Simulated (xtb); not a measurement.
**GFN2-xTB run of Si2N2H8S (SMILES N[SiH](N)[SiH2]S)**

Aim: the energy change on altering one bond length of Si2N2H8S at GFN2-xTB, from 2 runs. 

The results are computed with xtb 6.7.1.

15 further runs of the same task are left out: 15 set aside as unsound or not needed.

### 1 The molecule

Si2N2H8S has 13 atoms, charge 0, and is taken as a singlet. As SMILES, `N[SiH](N)[SiH2]S`. The coordinates come from a GFN2-xTB relaxation. This is one conformer, not always the lowest.

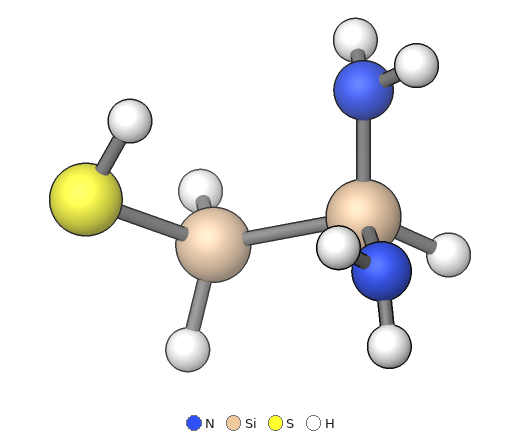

The structure, seen from a chosen angle (nitrogen blue, silicon light orange, sulfur yellow, hydrogen white).

### 2 Energy and forces at GFN2-xTB

The input, input.inp:

```
$chrg 0
$spin 0
$end
```

The input, in.coord:

```
$coord angs
    -1.2920200     0.6974200     1.3868200  N
    -0.1116400    -0.4119500     0.7917500  Si
     1.3585300     0.4705000     1.0089300  N
    -0.1561300    -0.9822400    -1.4489900  Si
    -0.0132800     0.7658100    -2.7192800  S
    -2.2509100     0.3949100     1.4310600  H
    -1.2543800     1.6504800     1.0608700  H
    -0.3112600    -1.6012100     1.6360400  H
     1.4789200     0.9645600     1.8795600  H
     2.2273100     0.0324500     0.7492500  H
    -1.4048400    -1.5638200    -1.9384600  H
     0.9236200    -1.8658100    -1.9036600  H
     0.8060800     1.4489000    -1.9338800  H
$end
```

Started as:

```bash
$ xtb --json --gfn 2 --input input.inp --grad --parallel 1 -- in.coord > out.txt
```

Standard output:

```text
* xtb version 6.7.1
[...]
          :  # basis functions                  46          :
[...]
          :  # electrons                        32          :
[...]
          :  Hamiltonian                  GFN2-xTB          :
[...]
          :  net charge                          0          :
          :  unpaired electrons                  0          :
[...]
   *** convergence criteria satisfied after 13 iterations ***
[...]
         ::                     SUMMARY                     ::
         :::::::::::::::::::::::::::::::::::::::::::::::::::::
         :: total energy             -16.673260391403 Eh    ::
         :: gradient norm              0.000435215059 Eh/a0 ::
         :: HOMO-LUMO gap              4.132155770816 eV    ::
         ::.................................................::
         :: SCC energy               -16.832587272377 Eh    ::
         :: -> isotropic ES            0.052234779600 Eh    ::
         :: -> anisotropic ES          0.003373922087 Eh    ::
         :: -> anisotropic XC          0.005002411913 Eh    ::
         :: -> dispersion             -0.009696397144 Eh    ::
         :: repulsion energy           0.159326880973 Eh    ::
         :: add. restraining           0.000000000000 Eh    ::
         :: total charge              -0.000000000000 e     ::
         :::::::::::::::::::::::::::::::::::::::::::::::::::::
[...]
        16        2.0000           -0.3584149              -9.7530 (HOMO)
        17                         -0.2065610              -5.6208 (LUMO)
[...]
     #   Z          covCN         q      C6AA      α(0)
     1   7 N        2.541    -0.414    30.794     8.241
     2  14 Si       3.501     0.429   102.372    19.577
     3   7 N        2.541    -0.418    30.903     8.256
     4  14 Si       3.652     0.413    99.670    19.140
     5  16 S        1.796    -0.441   160.669    21.335
     6   1 H        0.861     0.143     1.449     1.886
     7   1 H        0.861     0.156     1.361     1.827
     8   1 H        0.916    -0.114     6.083     3.857
     9   1 H        0.861     0.153     1.380     1.840
    10   1 H        0.861     0.140     1.473     1.901
    11   1 H        0.919    -0.105     5.755     3.752
    12   1 H        0.917    -0.099     5.520     3.675
    13   1 H        0.923     0.157     1.347     1.815
[...]
     #   Z sym  total        # sym  WBO       # sym  WBO       # sym  WBO
 ---------------------------------------------------------------------------
     1   7 N    3.185 --     2 Si   1.138     6 H    0.974     7 H    0.965
     2  14 Si   4.022 --     1 N    1.138     3 N    1.135     8 H    0.872
                             4 Si   0.763
     3   7 N    3.181 --     2 Si   1.135    10 H    0.974     9 H    0.965
     4  14 Si   3.639 --     5 S    0.964    11 H    0.898    12 H    0.893
                             2 Si   0.763
     5  16 S    2.022 --     4 Si   0.964    13 H    0.956
     6   1 H    0.980 --     1 N    0.974
     7   1 H    0.976 --     1 N    0.965
     8   1 H    0.987 --     2 Si   0.872
     9   1 H    0.976 --     3 N    0.965
    10   1 H    0.980 --     3 N    0.974
    11   1 H    0.988 --     4 Si   0.898
[...]
molecular dipole:
                 x           y           z       tot (Debye)
 q only:        0.187      -0.342       1.151
   full:        0.270      -0.406       1.408       3.788
molecular quadrupole (traceless):
[...]
          | TOTAL ENERGY              -16.673260391403 Eh   |
          | GRADIENT NORM               0.000435215059 Eh/α |
          | HOMO-LUMO GAP               4.132155770816 eV   |
           -------------------------------------------------
[...]
```

Standard error:

```text
normal termination of xtb
```

Wall time 0.063 s (1 thread of Intel Xeon Platinum 8259CL at 2.50GHz (Skylake/Cascade Lake), shared host).

### 3 The distorted shape at the same level

The input, in.coord:

```
$coord angs
    -1.3883360     0.3021550     0.6902860  N
    -0.2079560    -0.8072150     0.0952160  Si
     1.2622140     0.0752350     0.3123960  N
    -0.2524460    -1.3775050    -2.1455240  Si
    -0.1095960     0.3705450    -3.4158140  S
    -2.3472260    -0.0003550     0.7345260  H
    -1.3506960     1.2552150     0.3643360  H
    -0.4075760    -1.9964750     0.9395060  H
     1.4789200     0.9645600     1.8795600  H
     2.1309940    -0.3628150     0.0527160  H
    -1.5011560    -1.9590850    -2.6349940  H
     0.8273040    -2.2610750    -2.6001940  H
     0.7097640     1.0536350    -2.6304140  H
$end
```

Started as:

```bash
$ xtb in.coord --json --grad > run.log
```

Standard output:

```text
* xtb version 6.7.1
[...]
          :  # basis functions                  46          :
[...]
          :  # electrons                        32          :
[...]
          :  Hamiltonian                  GFN2-xTB          :
[...]
          :  net charge                          0          :
          :  unpaired electrons                  0          :
[...]
   *** convergence criteria satisfied after 14 iterations ***
[...]
         ::                     SUMMARY                     ::
         :::::::::::::::::::::::::::::::::::::::::::::::::::::
         :: total energy             -16.559884210552 Eh    ::
         :: gradient norm              0.083479940825 Eh/a0 ::
         :: HOMO-LUMO gap              1.467518839745 eV    ::
         ::.................................................::
         :: SCC energy               -16.699833096952 Eh    ::
         :: -> isotropic ES            0.049610473580 Eh    ::
         :: -> anisotropic ES          0.006975892168 Eh    ::
         :: -> anisotropic XC          0.006196335059 Eh    ::
         :: -> dispersion             -0.009891914978 Eh    ::
         :: repulsion energy           0.139948886400 Eh    ::
         :: add. restraining           0.000000000000 Eh    ::
         :: total charge              -0.000000000000 e     ::
         :::::::::::::::::::::::::::::::::::::::::::::::::::::
[...]
        16        2.0000           -0.3645119              -9.9189 (HOMO)
        17                         -0.3105816              -8.4514 (LUMO)
[...]
     #   Z          covCN         q      C6AA      α(0)
     1   7 N        2.541    -0.414    30.783     8.240
     2  14 Si       3.500     0.416   102.721    19.612
     3   7 N        1.681    -0.354    29.882     8.075
     4  14 Si       3.652     0.432    99.192    19.094
     5  16 S        1.796    -0.430   160.139    21.300
     6   1 H        0.861     0.137     1.491     1.913
     7   1 H        0.861     0.153     1.381     1.841
     8   1 H        0.916    -0.120     6.320     3.932
     9   1 H        0.000     0.061     5.455     4.271
    10   1 H        0.861     0.141     1.461     1.893
    11   1 H        0.919    -0.092     5.283     3.595
    12   1 H        0.917    -0.093     5.341     3.615
    13   1 H        0.923     0.162     1.313     1.792
[...]
     #   Z sym  total        # sym  WBO       # sym  WBO       # sym  WBO
 ---------------------------------------------------------------------------
     1   7 N    3.187 --     2 Si   1.123     6 H    0.977     7 H    0.968
     2  14 Si   4.120 --     3 N    1.269     1 N    1.123     8 H    0.871
                             4 Si   0.685
     3   7 N    3.178 --     2 Si   1.269    10 H    0.968     9 H    0.797
     4  14 Si   3.640 --     5 S    0.972    11 H    0.891    12 H    0.887
                             2 Si   0.685
     5  16 S    2.027 --     4 Si   0.972    13 H    0.953
     6   1 H    0.981 --     1 N    0.977
     7   1 H    0.977 --     1 N    0.968
     8   1 H    0.986 --     2 Si   0.871
     9   1 H    0.970 --     3 N    0.797
    10   1 H    0.980 --     3 N    0.968
    11   1 H    0.983 --     4 Si   0.891
[...]
molecular dipole:
                 x           y           z       tot (Debye)
 q only:        0.123      -0.457       0.773
   full:       -0.005      -0.664       0.864       2.769
molecular quadrupole (traceless):
[...]
          | TOTAL ENERGY              -16.559884210552 Eh   |
          | GRADIENT NORM               0.083479940825 Eh/α |
          | HOMO-LUMO GAP               1.467518839745 eV   |
           -------------------------------------------------
[...]
```

Standard error:

```text
normal termination of xtb
```

Run time: 0.05 s. Hardware: 1 thread of Intel Xeon Platinum 8259CL at 2.50GHz (Skylake/Cascade Lake), shared host.

### 4 What came out

At GFN2-xTB:

| quantity | value |
| --- | --- |
| first shape: total energy | -16.67326 Eh |
| first shape: dipole moment | 3.79 D |
| first shape: HOMO energy | -9.75 eV |
| first shape: LUMO energy | -5.62 eV |
| first shape: HOMO–LUMO gap | 4.13 eV |
| first shape: dispersion energy | -25.46 kJ/mol |
| first shape: largest force on an atom | 0.015 eV/Å |
| first shape: mean polarisability (D4 model) | 97.1 bohr³ |
| distorted shape: total energy | -16.55988 Eh |
| distorted shape: dipole moment | 2.77 D |
| distorted shape: HOMO energy | -9.92 eV |
| distorted shape: LUMO energy | -8.45 eV |
| distorted shape: HOMO–LUMO gap | 1.47 eV |
| distorted shape: dispersion energy | -25.97 kJ/mol |
| distorted shape: largest force on an atom | 3.332 eV/Å |
| distorted shape: mean polarisability (D4 model) | 99.2 bohr³ |
| energy change with the N3–H9 bond stretched from 1.008 to 1.815 Å | 3.085 eV |

In words: With the N3–H9 bond stretched from 1.008 to 1.815 Å the energy rises by 3.09 eV (298 kJ/mol). Mulliken charges (first shape) run from -0.44 on S5 to +0.43 on Si2.
